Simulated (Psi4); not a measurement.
**Single-point calculation, with input and output: SnH2O2**

The run: single-point calculation of SnH2O2. Method and program: PBE0/def2-TZVP, RKS, dispersion D4, core potentials def2 (Psi4 1.11).

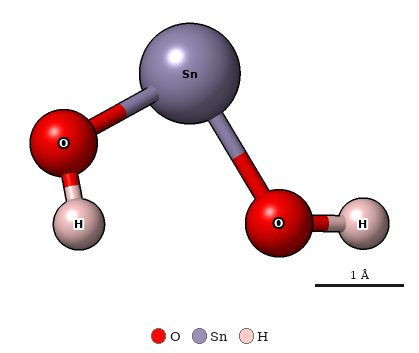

*The structure (ball-and-stick view, seen at a tilt). Sticks mark near contacts.*

**The input (input.inp)**
```
memory 1.6 GB

molecule molecule1 {
  0 1
  O     -1.60007268     0.38799668    -1.09821434
  Sn    -0.03046616    -1.73170912     1.57518121
  O      3.21135900     0.05748358     1.26375435
  H     -3.59274731    -0.01058247    -1.57111830
  H      3.14597448     1.36555200    -0.00122832
  units bohr
  symmetry c1
}

set {
  reference rks
}

e_tot, wfn = energy('pbe0-d4/def2-TZVP', return_wfn=True)
print_variables()
```

Launched with:
```bash
psi4 -i input.inp -o input.out -n 1
```

**The program's output**
```
Psi4 1.11 release

   => Loading Basis Set <=

    Name: DEF2-TZVP
    Role: ORBITAL
    Keyword: BASIS

    !!!  WARNING: ECP capability is in beta. Please check occupations closely.  !!!

   => PBE0-D4(BJ,EEQ)ATM: Empirical Dispersion <=

        a1 =       0.400856
        a2 =       5.029288
       alp =      16.000000
        s6 =       1.000000
        s8 =       1.200655
        s9 =       1.000000
        ga =       3.000000
        gc =       2.000000
        wf =       6.000000

         ---------------------------------------------------------
                                   SCF
                              RKS Reference
                        1 Threads,   1525 MiB Core
         ---------------------------------------------------------

  ==> Geometry <==

    Molecular point group: c1
    Full point group: C1

    Geometry (in Bohr), charge = 0, multiplicity = 1:

       Center              X                  Y                   Z               Mass
    ------------   -----------------  -----------------  -----------------  -----------------
         O           -1.740865904117     1.681920049705    -2.332271288530    15.994914619570
         SN          -0.171259384117    -0.437785750295     0.341124261470   119.902201630000
         O            3.070565775883     1.351406949705     0.029697401470    15.994914619570
         H           -3.733540534117     1.283340899705    -2.805175248530     1.007825032230
         H            3.005181255883     2.659475369705    -1.235285268530     1.007825032230

  Running in c1 symmetry.

  Rotational constants: A =      0.32353  B =      0.23466  C =      0.13601 [cm^-1]
  Rotational constants: A =   9699.31036  B =   7034.81026  C =   4077.46602 [MHz]
  Nuclear repulsion =  126.236773984100893

  Charge       = 0
  Multiplicity = 1
  Electrons    = 40
  Nalpha       = 20
  Nbeta        = 20

  ==> Algorithm <==

  SCF Algorithm Type is DF.
  DIIS enabled.
  MOM disabled.
  Fractional occupation disabled.
  Guess Type is SAD.
  Energy threshold   = 1.00e-06
  Density threshold  = 1.00e-06
  Integral threshold = 1.00e-12

  ==> Primary Basis <==

  Basis Set: DEF2-TZVP
    Blend: DEF2-TZVP
    Number of shells: 46
    Number of basis functions: 124
    Number of Cartesian functions: 143
    Spherical Harmonics?: true
    Max angular momentum: 3

  Core potential: DEF2-TZVP
    Number of shells: 4
    Number of ECP primitives: 18
    Number of ECP core electrons: 28
    Max angular momentum: 3

  ==> DFT Potential <==

   => LibXC <=

    Version 7.1.2

   => Composite Functional: PBE0-D4BJEEQATM <=

    PBE0-d4bjeeqatm Hyb-GGA Exchange-Correlation Functional

    Deriv               =              1
    GGA                 =           TRUE
    Meta                =          FALSE

    Exchange Hybrid     =           TRUE
    MP2 Hybrid          =          FALSE

   => Exchange Functionals <=

    0.7500   Perdew, Burke & Ernzerhof

   => Exact (HF) Exchange <=

    0.2500               HF

   => Correlation Functionals <=

    1.0000   Perdew, Burke & Ernzerhof

   => LibXC Density Thresholds  <==

    XC_HYB_GGA_XC_PBEH:  1.00E-15

   => Molecular Quadrature <=

    Radial Scheme          =       TREUTLER
    Pruning Scheme         =           NONE
    Nuclear Scheme         =       TREUTLER

    Blocking Scheme        =         OCTREE
    BS radius alpha        =              1
    Pruning alpha          =              1
    Radial Points          =             75
    Spherical Points       =            302
    Total Points           =         109378
    Total Blocks           =            859
    Max Points             =            256
    Max Functions          =            122
    Weights Tolerance      =       1.00E-15

   => Loading Basis Set <=

    Name: (DEF2-TZVP AUX)
    Role: JKFIT
    Keyword: DF_BASIS_SCF

  ==> Integral Setup <==

  DFHelper Memory: AOs need 0.051 GiB; user supplied 0.817 GiB.
  SCF_SUBTYPE=INCORE selected. In-core MEM_DF algorithm will be used.
  Using in-core AOs.

  ==> MemDFJK: Density-Fitted J/K Matrices <==

    J tasked:                   Yes
    K tasked:                   Yes
    wK tasked:                   No
    Memory [MiB]:               836
    Algorithm:                 Core
    Schwarz Cutoff:           1E-12
    Mask sparsity (%):       1.7040
    Fitting Condition:        1E-10

   => Auxiliary Basis Set <=

  Basis Set: (DEF2-TZVP AUX)
    Blend: DEF2-UNIVERSAL-JKFIT
    Number of shells: 108
    Number of basis functions: 408
    Number of Cartesian functions: 535
    Spherical Harmonics?: true
    Max angular momentum: 5

  Cached 100.0% of DFT collocation blocks in 0.301 [GiB].

  Minimum eigenvalue in the overlap matrix is 3.4399602709E-03.
  Reciprocal condition number of the overlap matrix is 6.4270566354E-04.
    Using symmetric orthogonalization.

  ==> Pre-Iterations <==

  SCF Guess: Superposition of Atomic Densities via on-the-fly atomic UHF (no occupation information).

 WARNING: Atomic UHF is not converging! Try casting from a smaller basis or call Rob at CCMST.
   -------------------------
    Irrep   Nso     Nmo
   -------------------------
     A        124     124
   -------------------------
    Total     124     124
   -------------------------

  ==> Iterations <==

                           Total Energy        Delta E     RMS |[F,P]|

   @DF-RKS iter SAD:  -364.08538252071241   -3.64085e+02   0.00000e+00
   @DF-RKS iter   1:  -365.37630341081245   -1.29092e+00   9.56310e-03 DIIS/ADIIS
   @DF-RKS iter   2:  -363.19218917905891    2.18411e+00   1.94280e-02 DIIS/ADIIS
   @DF-RKS iter   3:  -365.87148810958547   -2.67930e+00   2.57474e-03 DIIS/ADIIS
   @DF-RKS iter   4:  -365.90380828377562   -3.23202e-02   1.22623e-03 DIIS/ADIIS
   @DF-RKS iter   5:  -365.90779606803773   -3.98778e-03   8.08755e-04 DIIS/ADIIS
   @DF-RKS iter   6:  -365.91147939127495   -3.68332e-03   1.28272e-04 DIIS/ADIIS
   @DF-RKS iter   7:  -365.91157743511445   -9.80438e-05   3.90550e-05 DIIS
   @DF-RKS iter   8:  -365.91158607460403   -8.63949e-06   5.20743e-06 DIIS
   @DF-RKS iter   9:  -365.91158622852919   -1.53925e-07   9.86416e-07 DIIS
  Energy and wave function converged.

  ==> Post-Iterations <==

   Electrons on quadrature grid:
      Ntotal   =   40.0000412864 ; deviation = 4.129e-05

    Orbital Energies [Eh]
    ---------------------

    Doubly Occupied:

       1A    -19.199789     2A    -19.182015     3A     -5.144764
       4A     -3.483008     5A     -3.475193     6A     -3.471889
       7A     -1.062124     8A     -1.055674     9A     -1.043893
      10A     -1.040880    11A     -1.034953    12A     -0.971400
      13A     -0.936038    14A     -0.514462    15A     -0.464597
      16A     -0.388646    17A     -0.335694    18A     -0.332844
      19A     -0.306977    20A     -0.272905

    Virtual:

      21A     -0.069890    22A     -0.015900    23A      0.009567
      24A      0.056447    25A      0.107417    26A      0.111635
      27A      0.142090    28A      0.158794    29A      0.224993
      30A      0.225125    31A      0.229681    32A      0.252405
      33A      0.295220    34A      0.306772    35A      0.379743
      36A      0.442065    37A      0.513921    38A      0.526226
      39A      0.528981    40A      0.543897    41A      0.619216
      42A      0.651530    43A      0.693828    44A      0.699298
      45A      0.707564    46A      0.720442    47A      0.764368
      48A      0.782048    49A      0.790608    50A      0.814419
      51A      0.847427    52A      0.877893    53A      0.983565
      54A      1.004588    55A      1.105253    56A      1.110472
      57A      1.131167    58A      1.156645    59A      1.221675
      60A      1.284859    61A      1.333917    62A      1.460670
      63A      1.508920    64A      1.675580    65A      1.702162
      66A      1.760494    67A      1.799933    68A      1.844394
      69A      2.005570    70A      2.005730    71A      2.121452
      72A      2.136839    73A      2.225750    74A      2.274038
      75A      2.317287    76A      2.338373    77A      2.338639
      78A      2.367825    79A      2.382732    80A      2.410231
      81A      2.473768    82A      2.484356    83A      2.542500
      84A      2.654015    85A      2.680798    86A      2.681620
      87A      2.766146    88A      2.889663    89A      3.065048
      90A      3.244765    91A      3.498232    92A      3.610148
      93A      3.804656    94A      5.143601    95A      5.167422
      96A      5.169126    97A      5.177574    98A      5.196616
      99A      5.207971   100A      5.221137   101A      5.241413
     102A      5.320272   103A      5.364624   104A      5.431082
     105A      5.469181   106A      5.799525   107A      6.210548
     108A      6.334965   109A      6.380986   110A      6.414610
     111A      6.449328   112A      6.467466   113A      6.523448
     114A      6.728295   115A      6.765329   116A      6.888375
     117A      7.016236   118A     36.230963   119A     36.782288
     120A     36.983979   121A     37.009329   122A     43.461263
     123A     43.514354   124A    113.591827

    Final Occupation by Irrep:
              A
    DOCC [    20 ]
    NA   [    20 ]
    NB   [    20 ]

  @DF-RKS Final Energy:  -365.91158622852919

   => Energetics <=

    Nuclear Repulsion Energy =            126.2367739841008927
    One-Electron Energy =                -837.6238942480938476
    Two-Electron Energy =                 372.7484722959517285
    DFT Exchange-Correlation Energy =     -27.2704222397645104
    Empirical Dispersion Energy =          -0.0025160207234335
    VV10 Nonlocal Energy =                  0.0000000000000000
    Total Energy =                       -365.9115862285291882

Computation Completed

Properties will be evaluated at   0.000000,   0.000000,   0.000000 [a0]

Properties computed using the SCF density matrix

 Multipole Moments:

 ------------------------------------------------------------------------------------
     Multipole            Electronic (a.u.)      Nuclear  (a.u.)        Total (a.u.)
 ------------------------------------------------------------------------------------

 L = 1.  Multiply by 2.5417464519 to convert [e a0] to [Debye]
 Dipole X            :         -7.0730316            6.1415332           -0.9314984
 Dipole Y            :        -19.0510135           18.5781458           -0.4728678
 Dipole Z            :         15.0064950          -14.9563179            0.0501771
 Magnitude           :                                                    1.0458541

 ------------------------------------------------------------------------------------

	total time  =          5 seconds =       0.08 minutes

  Variable Map:
  ----------------------------------------------------------------------------
  "CURRENT ENERGY"                                  =>    -365.911586228529
  "CURRENT REFERENCE ENERGY"                        =>    -365.911586228529
  "DD SOLVATION ENERGY"                             =>       0.000000000000
  "DFT FUNCTIONAL TOTAL ENERGY"                     =>    -365.909070207806
  "DFT TOTAL ENERGY"                                =>    -365.911586228529
  "DFT VV10 ENERGY"                                 =>       0.000000000000
  "DFT XC ENERGY"                                   =>     -27.270422239765
  "DISPERSION CORRECTION ENERGY"                    =>      -0.002516020723
  "GRID ELECTRONS ALPHA"                            =>      20.000020643177
  "GRID ELECTRONS BETA"                             =>      20.000020643177
  "GRID ELECTRONS TOTAL"                            =>      40.000041286354
  "NUCLEAR REPULSION ENERGY"                        =>     126.236773984101
  "ONE-ELECTRON ENERGY"                             =>    -837.623894248094
  "PBE0-D4(BJ,EEQ)ATM DISPERSION CORRECTION ENERGY" =>      -0.002516020723
  "PCM POLARIZATION ENERGY"                         =>       0.000000000000
  "PE ENERGY"                                       =>       0.000000000000
  "SCF ITERATION ENERGY"                            =>    -365.911586228529
  "SCF ITERATIONS"                                  =>       9.000000000000
  "SCF TOTAL ENERGY"                                =>    -365.911586228529
  "TWO-ELECTRON ENERGY"                             =>     372.748472295952
  "XC GRID RADIAL POINTS"                           =>      75.000000000000
  "XC GRID SPHERICAL POINTS"                        =>     302.000000000000
  "XC GRID TOTAL POINTS"                            =>  109378.000000000000

  Array Variable Map:
  ----------------------------------------------------------------------------
  "CURRENT DIPOLE"                                  =>      -0.931498363569 ... 0.050177101639 1 by 3
  "SCF DIPOLE"                                      =>      -0.931498363569 ... 0.050177101639 1 by 3
  "SCF TOTAL ENERGIES"                              =>    -364.085382520712 ... -365.911586228529 1 by 10

    Psi4 run time: 0:00:05.33
```

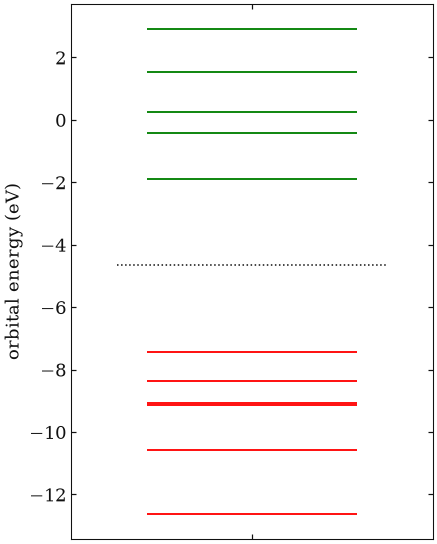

*Orbital energies near the frontier; the dotted line parts filled from empty levels, and levels within 0.02 eV of each other stand side by side.*

Highest filled −7.43 eV, lowest empty −1.90 eV, 5.53 eV apart.

**Summary**

| quantity | value |
| --- | --- |
| outcome | converged |
| total energy | −365.911586 hartree |
| dispersion energy | −0.002516 hartree |
| basis functions | 124 |
| HOMO | −7.43 eV |
| LUMO | −1.90 eV |
| dipole moment | 2.66 D |
| hardware | 1 thread of Intel Xeon (Granite Rapids), 32 GiB of memory available, shared host |
| wall time | 6.3 s |
| peak memory | 0.56 GiB |
